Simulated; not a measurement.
## Run report: GeH2BrClF2, molecular dynamics (part 1 of 5)

The run: molecular dynamics of GeH2BrClF2. Method and program: RKS PBE-D4/def2-SVP.

It belongs to a series of runs on one base structure; here: dynamics from the highest image of the converged band.

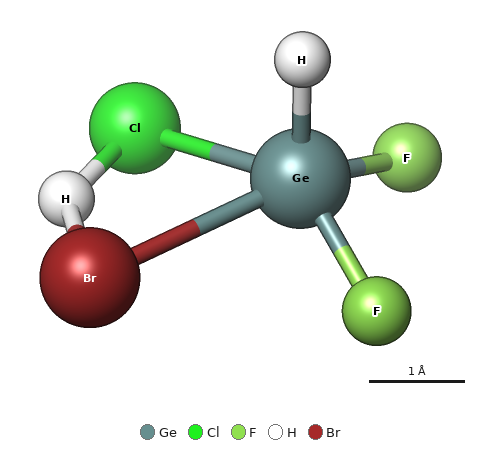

*The starting structure (ball-and-stick view, seen at a tilt). Sticks mark near contacts.*

Bond lengths as drawn: Br–Ge 2.64 Å, Br–H 1.73 Å, Cl–Ge 2.47 Å, Cl–H 1.54 Å, F–Ge 1.75 Å and Ge–H 1.54 Å.

**Input**
```yaml
crystal:
  periodic: [false, false, false]
  atoms:
    - { symbol: Ge, position_ang: [-0.25179, -0.004651, -0.021683] }
    - { symbol: Cl, position_ang: [0.080054, -0.375673, 2.397195] }
    - { symbol: F, position_ang: [1.471889, 0.295659, -0.060496] }
    - { symbol: F, position_ang: [-0.679006, 1.290481, -1.115864] }
    - { symbol: H, position_ang: [-0.5339, -1.417476, -0.559359] }
    - { symbol: Br, position_ang: [-2.621246, 0.395684, 1.063407] }
    - { symbol: H, position_ang: [-1.420902, -0.065123, 2.218699] }
basis:
  gaussian: { orbitals: def2-SVP }
hamiltonian:
  xc: pbe
  dispersion: d4
md:
  timestep: 0.5
  n_steps: 200
  ensemble: nve
  temperature: 100.0
  initial_velocities: maxwell_boltzmann
  seed: 11779
```

Run as:
```bash
dft run input.yaml --threads 4 --pin off --max-ram 5120MiB --backend cpu --events-out ev --progress --plain --runs-dir out
```

**What the program printed**
```
Engine: dft, aarch64-unknown-linux-gnu
Functional definition: PBE
  parameter kappa = 0.804
  parameter beta = 0.06672455060314922
  exchange = pbe_x(kappa = kappa, mu = beta*pi^2/3)
  correlation = pbe_c(beta = beta)
1303 factors; their error is unknown
mean field evaluation 1: about -144498.5705 eV, gradient 5.2e1 eV
mean field evaluation 2: about -144469.9748 eV, gradient 1.4e2 eV
mean field evaluation 4: about -144502.5483 eV, gradient 7.0e0 eV
mean field evaluation 8: about -144502.6292 eV, gradient 2.6e-1 eV
mean field evaluation 16: about -144502.5137 eV, gradient 1.7e-4 eV
mean field -144502.51370938 eV, -5310.3694314978 hartree, gradient 6.5e-5 eV, S^2 0.000000; 0 other end points of the search recorded, 0 dependent functions left out
the calculation of the forces begins
reference -144502.51373972 eV, -5310.3694326131 hartree; 52, 52 occupied and 68, 68 virtual orbitals, 1303 factors
md step     0: t =     0.00 fs  T =   100.0 K  F+E_penalty+E_count = -144502.71515511 eV  E_kin = 0.064630 eV  conserved = -144502.65052511 eV  (27 SCF iters)
these checks for a lower state are left out or cut short: starts, cluster_reference, orbital_swaps, neighbouring_geometries, increment
1303 factors; their error is unknown
mean field -144502.51339418 eV, -5310.3694199147 hartree, gradient 5.8e-5 eV, S^2 0.000000; 0 other end points of the search recorded, 0 dependent functions left out
the calculation of the forces begins
reference -144502.51342455 eV, -5310.3694210306 hartree; 52, 52 occupied and 68, 68 virtual orbitals, 1303 factors
md step     1: t =     0.50 fs  T =    99.6 K  F+E_penalty+E_count = -144502.71487103 eV  E_kin = 0.064349 eV  conserved = -144502.65052200 eV  (28 SCF iters)
[... from here on the SCF iterations and repeated set-up lines of each step are left out, up to the last step ...]
md step     2: t =     1.00 fs  T =    98.3 K  F+E_penalty+E_count = -144502.71401725 eV  E_kin = 0.063503 eV  conserved = -144502.65051469 eV  (27 SCF iters)
md step     3: t =     1.50 fs  T =    96.2 K  F+E_penalty+E_count = -144502.71270718 eV  E_kin = 0.062203 eV  conserved = -144502.65050434 eV  (28 SCF iters)
md step     4: t =     2.00 fs  T =    93.8 K  F+E_penalty+E_count = -144502.71110178 eV  E_kin = 0.060609 eV  conserved = -144502.65049270 eV  (27 SCF iters)
md step     5: t =     2.50 fs  T =    91.1 K  F+E_penalty+E_count = -144502.70938410 eV  E_kin = 0.058902 eV  conserved = -144502.65048160 eV  (27 SCF iters)
md step     6: t =     3.00 fs  T =    88.6 K  F+E_penalty+E_count = -144502.70773261 eV  E_kin = 0.057261 eV  conserved = -144502.65047198 eV  (28 SCF iters)
md step     7: t =     3.50 fs  T =    86.4 K  F+E_penalty+E_count = -144502.70629942 eV  E_kin = 0.055834 eV  conserved = -144502.65046536 eV  (28 SCF iters)
md step     8: t =     4.00 fs  T =    84.7 K  F+E_penalty+E_count = -144502.70519068 eV  E_kin = 0.054728 eV  conserved = -144502.65046252 eV  (27 SCF iters)
md step     9: t =     4.50 fs  T =    83.5 K  F+E_penalty+E_count = -144502.70445460 eV  E_kin = 0.053991 eV  conserved = -144502.65046342 eV  (27 SCF iters)
md step    10: t =     5.00 fs  T =    82.9 K  F+E_penalty+E_count = -144502.70407792 eV  E_kin = 0.053610 eV  conserved = -144502.65046800 eV  (27 SCF iters)
md step    11: t =     5.50 fs  T =    82.8 K  F+E_penalty+E_count = -144502.70398866 eV  E_kin = 0.053513 eV  conserved = -144502.65047560 eV  (27 SCF iters)
md step    12: t =     6.00 fs  T =    82.9 K  F+E_penalty+E_count = -144502.70406697 eV  E_kin = 0.053582 eV  conserved = -144502.65048497 eV  (28 SCF iters)
md step    13: t =     6.50 fs  T =    83.0 K  F+E_penalty+E_count = -144502.70416336 eV  E_kin = 0.053668 eV  conserved = -144502.65049502 eV  (28 SCF iters)
md step    14: t =     7.00 fs  T =    83.0 K  F+E_penalty+E_count = -144502.70412057 eV  E_kin = 0.053616 eV  conserved = -144502.65050407 eV  (29 SCF iters)
md step    15: t =     7.50 fs  T =    82.5 K  F+E_penalty+E_count = -144502.70379952 eV  E_kin = 0.053289 eV  conserved = -144502.65051045 eV  (28 SCF iters)
md step    16: t =     8.00 fs  T =    81.4 K  F+E_penalty+E_count = -144502.70310441 eV  E_kin = 0.052592 eV  conserved = -144502.65051274 eV  (28 SCF iters)
md step    17: t =     8.50 fs  T =    79.7 K  F+E_penalty+E_count = -144502.70200353 eV  E_kin = 0.051493 eV  conserved = -144502.65051013 eV  (28 SCF iters)
md step    18: t =     9.00 fs  T =    77.4 K  F+E_penalty+E_count = -144502.70054157 eV  E_kin = 0.050039 eV  conserved = -144502.65050276 eV  (29 SCF iters)
md step    19: t =     9.50 fs  T =    74.8 K  F+E_penalty+E_count = -144502.69883923 eV  E_kin = 0.048348 eV  conserved = -144502.65049141 eV  (28 SCF iters)
md step    20: t =    10.00 fs  T =    72.1 K  F+E_penalty+E_count = -144502.69707980 eV  E_kin = 0.046602 eV  conserved = -144502.65047807 eV  (24 SCF iters)
md step    21: t =    10.50 fs  T =    69.7 K  F+E_penalty+E_count = -144502.69548066 eV  E_kin = 0.045016 eV  conserved = -144502.65046447 eV  (24 SCF iters)
md step    22: t =    11.00 fs  T =    67.8 K  F+E_penalty+E_count = -144502.69425786 eV  E_kin = 0.043805 eV  conserved = -144502.65045298 eV  (24 SCF iters)
md step    23: t =    11.50 fs  T =    66.8 K  F+E_penalty+E_count = -144502.69358749 eV  E_kin = 0.043141 eV  conserved = -144502.65044661 eV  (23 SCF iters)
md step    24: t =    12.00 fs  T =    66.7 K  F+E_penalty+E_count = -144502.69356967 eV  E_kin = 0.043123 eV  conserved = -144502.65044618 eV  (20 SCF iters)
md step    25: t =    12.50 fs  T =    67.7 K  F+E_penalty+E_count = -144502.69421056 eV  E_kin = 0.043759 eV  conserved = -144502.65045197 eV  (20 SCF iters)
md step    26: t =    13.00 fs  T =    69.6 K  F+E_penalty+E_count = -144502.69541947 eV  E_kin = 0.044957 eV  conserved = -144502.65046279 eV  (20 SCF iters)
md step    27: t =    13.50 fs  T =    72.0 K  F+E_penalty+E_count = -144502.69702612 eV  E_kin = 0.046550 eV  conserved = -144502.65047651 eV  (24 SCF iters)
md step    28: t =    14.00 fs  T =    74.8 K  F+E_penalty+E_count = -144502.69881212 eV  E_kin = 0.048322 eV  conserved = -144502.65049046 eV  (24 SCF iters)
md step    29: t =    14.50 fs  T =    77.4 K  F+E_penalty+E_count = -144502.70055105 eV  E_kin = 0.050048 eV  conserved = -144502.65050278 eV  (23 SCF iters)
md step    30: t =    15.00 fs  T =    79.7 K  F+E_penalty+E_count = -144502.70204522 eV  E_kin = 0.051534 eV  conserved = -144502.65051124 eV  (23 SCF iters)
md step    31: t =    15.50 fs  T =    81.5 K  F+E_penalty+E_count = -144502.70315711 eV  E_kin = 0.052642 eV  conserved = -144502.65051481 eV  (24 SCF iters)
md step    32: t =    16.00 fs  T =    82.5 K  F+E_penalty+E_count = -144502.70382632 eV  E_kin = 0.053313 eV  conserved = -144502.65051332 eV  (24 SCF iters)
md step    33: t =    16.50 fs  T =    82.9 K  F+E_penalty+E_count = -144502.70407264 eV  E_kin = 0.053565 eV  conserved = -144502.65050742 eV  (24 SCF iters)
md step    34: t =    17.00 fs  T =    82.8 K  F+E_penalty+E_count = -144502.70398619 eV  E_kin = 0.053488 eV  conserved = -144502.65049829 eV  (24 SCF iters)
md step    35: t =    17.50 fs  T =    82.3 K  F+E_penalty+E_count = -144502.70370827 eV  E_kin = 0.053221 eV  conserved = -144502.65048765 eV  (24 SCF iters)
md step    36: t =    18.00 fs  T =    81.9 K  F+E_penalty+E_count = -144502.70340620 eV  E_kin = 0.052929 eV  conserved = -144502.65047725 eV  (23 SCF iters)
md step    37: t =    18.50 fs  T =    81.7 K  F+E_penalty+E_count = -144502.70324678 eV  E_kin = 0.052779 eV  conserved = -144502.65046824 eV  (24 SCF iters)
md step    38: t =    19.00 fs  T =    81.9 K  F+E_penalty+E_count = -144502.70337305 eV  E_kin = 0.052911 eV  conserved = -144502.65046203 eV  (20 SCF iters)
md step    39: t =    19.50 fs  T =    82.7 K  F+E_penalty+E_count = -144502.70388415 eV  E_kin = 0.053425 eV  conserved = -144502.65045939 eV  (21 SCF iters)
md step    40: t =    20.00 fs  T =    84.1 K  F+E_penalty+E_count = -144502.70482254 eV  E_kin = 0.054362 eV  conserved = -144502.65046069 eV  (24 SCF iters)
md step    41: t =    20.50 fs  T =    86.2 K  F+E_penalty+E_count = -144502.70616806 eV  E_kin = 0.055702 eV  conserved = -144502.65046579 eV  (24 SCF iters)
md step    42: t =    21.00 fs  T =    88.8 K  F+E_penalty+E_count = -144502.70783996 eV  E_kin = 0.057366 eV  conserved = -144502.65047407 eV  (24 SCF iters)
md step    43: t =    21.50 fs  T =    91.6 K  F+E_penalty+E_count = -144502.70970666 eV  E_kin = 0.059222 eV  conserved = -144502.65048454 eV  (24 SCF iters)
md step    44: t =    22.00 fs  T =    94.5 K  F+E_penalty+E_count = -144502.71160185 eV  E_kin = 0.061106 eV  conserved = -144502.65049567 eV  (29 SCF iters)
md step    45: t =    22.50 fs  T =    97.2 K  F+E_penalty+E_count = -144502.71334713 eV  E_kin = 0.062841 eV  conserved = -144502.65050631 eV  (28 SCF iters)
md step    46: t =    23.00 fs  T =    99.4 K  F+E_penalty+E_count = -144502.71477543 eV  E_kin = 0.064261 eV  conserved = -144502.65051402 eV  (28 SCF iters)
md step    47: t =    23.50 fs  T =   100.9 K  F+E_penalty+E_count = -144502.71575967 eV  E_kin = 0.065241 eV  conserved = -144502.65051850 eV  (28 SCF iters)
md step    48: t =    24.00 fs  T =   101.7 K  F+E_penalty+E_count = -144502.71623123 eV  E_kin = 0.065713 eV  conserved = -144502.65051825 eV  (28 SCF iters)
md step    49: t =    24.50 fs  T =   101.6 K  F+E_penalty+E_count = -144502.71619696 eV  E_kin = 0.065684 eV  conserved = -144502.65051305 eV  (28 SCF iters)
md step    50: t =    25.00 fs  T =   100.9 K  F+E_penalty+E_count = -144502.71574206 eV  E_kin = 0.065239 eV  conserved = -144502.65050346 eV  (28 SCF iters)
md step    51: t =    25.50 fs  T =    99.8 K  F+E_penalty+E_count = -144502.71502032 eV  E_kin = 0.064529 eV  conserved = -144502.65049087 eV  (28 SCF iters)
md step    52: t =    26.00 fs  T =    98.6 K  F+E_penalty+E_count = -144502.71423130 eV  E_kin = 0.063754 eV  conserved = -144502.65047755 eV  (28 SCF iters)
md step    53: t =    26.50 fs  T =    97.7 K  F+E_penalty+E_count = -144502.71358679 eV  E_kin = 0.063121 eV  conserved = -144502.65046610 eV  (28 SCF iters)
md step    54: t =    27.00 fs  T =    97.2 K  F+E_penalty+E_count = -144502.71327265 eV  E_kin = 0.062814 eV  conserved = -144502.65045823 eV  (28 SCF iters)
md step    55: t =    27.50 fs  T =    97.4 K  F+E_penalty+E_count = -144502.71341581 eV  E_kin = 0.062960 eV  conserved = -144502.65045545 eV  (28 SCF iters)
md step    56: t =    28.00 fs  T =    98.4 K  F+E_penalty+E_count = -144502.71406107 eV  E_kin = 0.063603 eV  conserved = -144502.65045834 eV  (29 SCF iters)
md step    57: t =    28.50 fs  T =   100.1 K  F+E_penalty+E_count = -144502.71516407 eV  E_kin = 0.064698 eV  conserved = -144502.65046594 eV  (29 SCF iters)
md step    58: t =    29.00 fs  T =   102.3 K  F+E_penalty+E_count = -144502.71660391 eV  E_kin = 0.066127 eV  conserved = -144502.65047688 eV  (28 SCF iters)
md step    59: t =    29.50 fs  T =   104.8 K  F+E_penalty+E_count = -144502.71820882 eV  E_kin = 0.067720 eV  conserved = -144502.65048871 eV  (28 SCF iters)
md step    60: t =    30.00 fs  T =   107.2 K  F+E_penalty+E_count = -144502.71979233 eV  E_kin = 0.069293 eV  conserved = -144502.65049887 eV  (28 SCF iters)
md step    61: t =    30.50 fs  T =   109.4 K  F+E_penalty+E_count = -144502.72119058 eV  E_kin = 0.070685 eV  conserved = -144502.65050589 eV  (27 SCF iters)
md step    62: t =    31.00 fs  T =   111.1 K  F+E_penalty+E_count = -144502.72229103 eV  E_kin = 0.071783 eV  conserved = -144502.65050835 eV  (28 SCF iters)
md step    63: t =    31.50 fs  T =   112.2 K  F+E_penalty+E_count = -144502.72305204 eV  E_kin = 0.072546 eV  conserved = -144502.65050603 eV  (28 SCF iters)
md step    64: t =    32.00 fs  T =   113.0 K  F+E_penalty+E_count = -144502.72350727 eV  E_kin = 0.073008 eV  conserved = -144502.65049947 eV  (28 SCF iters)
md step    65: t =    32.50 fs  T =   113.4 K  F+E_penalty+E_count = -144502.72375752 eV  E_kin = 0.073268 eV  conserved = -144502.65048977 eV  (28 SCF iters)
md step    66: t =    33.00 fs  T =   113.7 K  F+E_penalty+E_count = -144502.72395236 eV  E_kin = 0.073474 eV  conserved = -144502.65047807 eV  (28 SCF iters)
md step    67: t =    33.50 fs  T =   114.2 K  F+E_penalty+E_count = -144502.72426784 eV  E_kin = 0.073801 eV  conserved = -144502.65046727 eV  (28 SCF iters)
md step    68: t =    34.00 fs  T =   115.1 K  F+E_penalty+E_count = -144502.72487673 eV  E_kin = 0.074419 eV  conserved = -144502.65045788 eV  (23 SCF iters)
md step    69: t =    34.50 fs  T =   116.8 K  F+E_penalty+E_count = -144502.72592773 eV  E_kin = 0.075476 eV  conserved = -144502.65045134 eV  (23 SCF iters)
md step    70: t =    35.00 fs  T =   119.3 K  F+E_penalty+E_count = -144502.72752435 eV  E_kin = 0.077076 eV  conserved = -144502.65044848 eV  (24 SCF iters)
md step    71: t =    35.50 fs  T =   122.6 K  F+E_penalty+E_count = -144502.72971190 eV  E_kin = 0.079262 eV  conserved = -144502.65044964 eV  (24 SCF iters)
md step    72: t =    36.00 fs  T =   126.9 K  F+E_penalty+E_count = -144502.73247172 eV  E_kin = 0.082017 eV  conserved = -144502.65045471 eV  (23 SCF iters)
md step    73: t =    36.50 fs  T =   131.9 K  F+E_penalty+E_count = -144502.73572307 eV  E_kin = 0.085260 eV  conserved = -144502.65046307 eV  (24 SCF iters)
md step    74: t =    37.00 fs  T =   137.5 K  F+E_penalty+E_count = -144502.73933274 eV  E_kin = 0.088859 eV  conserved = -144502.65047378 eV  (24 SCF iters)
md step    75: t =    37.50 fs  T =   143.3 K  F+E_penalty+E_count = -144502.74313142 eV  E_kin = 0.092646 eV  conserved = -144502.65048583 eV  (28 SCF iters)
md step    76: t =    38.00 fs  T =   149.2 K  F+E_penalty+E_count = -144502.74693406 eV  E_kin = 0.096437 eV  conserved = -144502.65049709 eV  (28 SCF iters)
md step    77: t =    38.50 fs  T =   154.8 K  F+E_penalty+E_count = -144502.75056627 eV  E_kin = 0.100060 eV  conserved = -144502.65050604 eV  (27 SCF iters)
md step    78: t =    39.00 fs  T =   160.0 K  F+E_penalty+E_count = -144502.75388919 eV  E_kin = 0.103378 eV  conserved = -144502.65051135 eV  (27 SCF iters)
md step    79: t =    39.50 fs  T =   164.5 K  F+E_penalty+E_count = -144502.75682181 eV  E_kin = 0.106310 eV  conserved = -144502.65051197 eV  (27 SCF iters)
md step    80: t =    40.00 fs  T =   168.4 K  F+E_penalty+E_count = -144502.75935708 eV  E_kin = 0.108849 eV  conserved = -144502.65050763 eV  (28 SCF iters)
md step    81: t =    40.50 fs  T =   171.9 K  F+E_penalty+E_count = -144502.76156694 eV  E_kin = 0.111068 eV  conserved = -144502.65049876 eV  (28 SCF iters)
md step    82: t =    41.00 fs  T =   175.0 K  F+E_penalty+E_count = -144502.76359474 eV  E_kin = 0.113108 eV  conserved = -144502.65048665 eV  (28 SCF iters)
md step    83: t =    41.50 fs  T =   178.2 K  F+E_penalty+E_count = -144502.76563395 eV  E_kin = 0.115160 eV  conserved = -144502.65047350 eV  (27 SCF iters)
md step    84: t =    42.00 fs  T =   181.7 K  F+E_penalty+E_count = -144502.76789468 eV  E_kin = 0.117433 eV  conserved = -144502.65046134 eV  (27 SCF iters)
md step    85: t =    42.50 fs  T =   185.8 K  F+E_penalty+E_count = -144502.77056637 eV  E_kin = 0.120113 eV  conserved = -144502.65045312 eV  (27 SCF iters)
md step    86: t =    43.00 fs  T =   190.8 K  F+E_penalty+E_count = -144502.77377859 eV  E_kin = 0.123328 eV  conserved = -144502.65045051 eV  (27 SCF iters)
md step    87: t =    43.50 fs  T =   196.7 K  F+E_penalty+E_count = -144502.77757372 eV  E_kin = 0.127120 eV  conserved = -144502.65045407 eV  (28 SCF iters)
md step    88: t =    44.00 fs  T =   203.4 K  F+E_penalty+E_count = -144502.78189563 eV  E_kin = 0.131432 eV  conserved = -144502.65046335 eV  (27 SCF iters)
md step    89: t =    44.50 fs  T =   210.6 K  F+E_penalty+E_count = -144502.78659714 eV  E_kin = 0.136120 eV  conserved = -144502.65047689 eV  (28 SCF iters)
md step    90: t =    45.00 fs  T =   218.1 K  F+E_penalty+E_count = -144502.79146511 eV  E_kin = 0.140973 eV  conserved = -144502.65049216 eV  (26 SCF iters)
md step    91: t =    45.50 fs  T =   225.5 K  F+E_penalty+E_count = -144502.79625891 eV  E_kin = 0.145752 eV  conserved = -144502.65050644 eV  (26 SCF iters)
md step    92: t =    46.00 fs  T =   232.5 K  F+E_penalty+E_count = -144502.80075269 eV  E_kin = 0.150235 eV  conserved = -144502.65051733 eV  (26 SCF iters)
md step    93: t =    46.50 fs  T =   238.7 K  F+E_penalty+E_count = -144502.80477428 eV  E_kin = 0.154251 eV  conserved = -144502.65052373 eV  (27 SCF iters)
md step    94: t =    47.00 fs  T =   244.0 K  F+E_penalty+E_count = -144502.80822935 eV  E_kin = 0.157706 eV  conserved = -144502.65052308 eV  (28 SCF iters)
md step    95: t =    47.50 fs  T =   248.5 K  F+E_penalty+E_count = -144502.81111951 eV  E_kin = 0.160602 eV  conserved = -144502.65051739 eV  (28 SCF iters)
md step    96: t =    48.00 fs  T =   252.2 K  F+E_penalty+E_count = -144502.81353257 eV  E_kin = 0.163025 eV  conserved = -144502.65050725 eV  (27 SCF iters)
md step    97: t =    48.50 fs  T =   255.5 K  F+E_penalty+E_count = -144502.81562733 eV  E_kin = 0.165133 eV  conserved = -144502.65049410 eV  (28 SCF iters)
md step    98: t =    49.00 fs  T =   258.6 K  F+E_penalty+E_count = -144502.81760658 eV  E_kin = 0.167126 eV  conserved = -144502.65048082 eV  (28 SCF iters)
md step    99: t =    49.50 fs  T =   261.8 K  F+E_penalty+E_count = -144502.81968256 eV  E_kin = 0.169213 eV  conserved = -144502.65046941 eV  (28 SCF iters)
md step   100: t =    50.00 fs  T =   265.5 K  F+E_penalty+E_count = -144502.82204465 eV  E_kin = 0.171584 eV  conserved = -144502.65046048 eV  (28 SCF iters)
md step   101: t =    50.50 fs  T =   269.8 K  F+E_penalty+E_count = -144502.82483498 eV  E_kin = 0.174379 eV  conserved = -144502.65045588 eV  (24 SCF iters)
md step   102: t =    51.00 fs  T =   274.9 K  F+E_penalty+E_count = -144502.82812738 eV  E_kin = 0.177671 eV  conserved = -144502.65045598 eV  (24 SCF iters)
md step   103: t =    51.50 fs  T =   280.8 K  F+E_penalty+E_count = -144502.83192040 eV  E_kin = 0.181460 eV  conserved = -144502.65046071 eV  (24 SCF iters)
md step   104: t =    52.00 fs  T =   287.3 K  F+E_penalty+E_count = -144502.83614006 eV  E_kin = 0.185671 eV  conserved = -144502.65046949 eV  (24 SCF iters)
md step   105: t =    52.50 fs  T =   294.2 K  F+E_penalty+E_count = -144502.84065162 eV  E_kin = 0.190171 eV  conserved = -144502.65048037 eV  (24 SCF iters)
md step   106: t =    53.00 fs  T =   301.4 K  F+E_penalty+E_count = -144502.84528223 eV  E_kin = 0.194790 eV  conserved = -144502.65049218 eV  (28 SCF iters)
md step   107: t =    53.50 fs  T =   308.4 K  F+E_penalty+E_count = -144502.84984476 eV  E_kin = 0.199342 eV  conserved = -144502.65050299 eV  (28 SCF iters)
md step   108: t =    54.00 fs  T =   315.1 K  F+E_penalty+E_count = -144502.85416690 eV  E_kin = 0.203655 eV  conserved = -144502.65051152 eV  (28 SCF iters)
md step   109: t =    54.50 fs  T =   321.2 K  F+E_penalty+E_count = -144502.85811637 eV  E_kin = 0.207600 eV  conserved = -144502.65051612 eV  (27 SCF iters)
md step   110: t =    55.00 fs  T =   326.6 K  F+E_penalty+E_count = -144502.86162366 eV  E_kin = 0.211108 eV  conserved = -144502.65051557 eV  (28 SCF iters)
md step   111: t =    55.50 fs  T =   331.4 K  F+E_penalty+E_count = -144502.86469745 eV  E_kin = 0.214187 eV  conserved = -144502.65051040 eV  (27 SCF iters)
md step   112: t =    56.00 fs  T =   335.6 K  F+E_penalty+E_count = -144502.86742622 eV  E_kin = 0.216925 eV  conserved = -144502.65050108 eV  (27 SCF iters)
md step   113: t =    56.50 fs  T =   339.6 K  F+E_penalty+E_count = -144502.86996901 eV  E_kin = 0.219481 eV  conserved = -144502.65048800 eV  (27 SCF iters)
md step   114: t =    57.00 fs  T =   343.6 K  F+E_penalty+E_count = -144502.87253554 eV  E_kin = 0.222062 eV  conserved = -144502.65047386 eV  (27 SCF iters)
```

The PBE-D4/def2-SVP dynamics run behind this (7 atoms in its input) took 3.3 min of wall time on 4 threads of Arm Neoverse V2, with a peak memory of 0.18 GiB. The host was shared, and the program was a development build.
